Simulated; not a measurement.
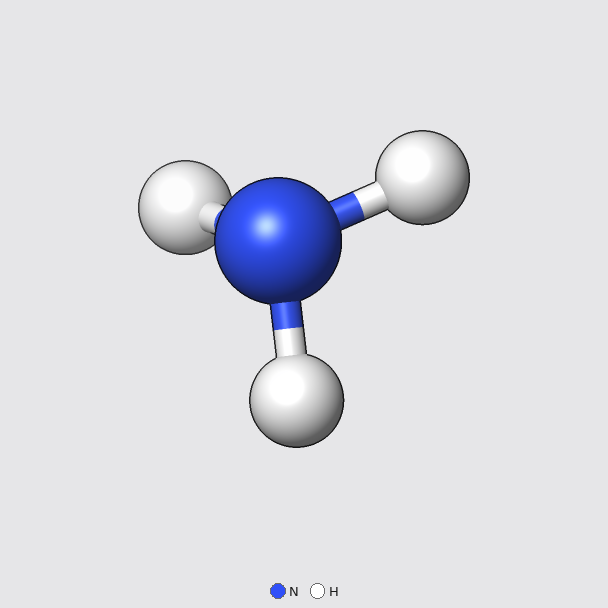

Computed geometry: PBE0-D4/def2-TZVP optimisation. No frequency run is at hand to confirm it as a minimum. Properties computed with RKS PBE0-D4/def2-TZVPPD.

> Give the HOMO energy (Kohn–Sham orbital) at this level.

−7.69 eV.

> Give the HOMO–LUMO gap at this level.

8.05 eV.

Run time: the PBE0-D4/def2-TZVPPD run behind this (4 atoms in its input) took 0.35 s on 4 threads of Arm Neoverse N1. The host was shared, so the time is rough. The program was a development build.
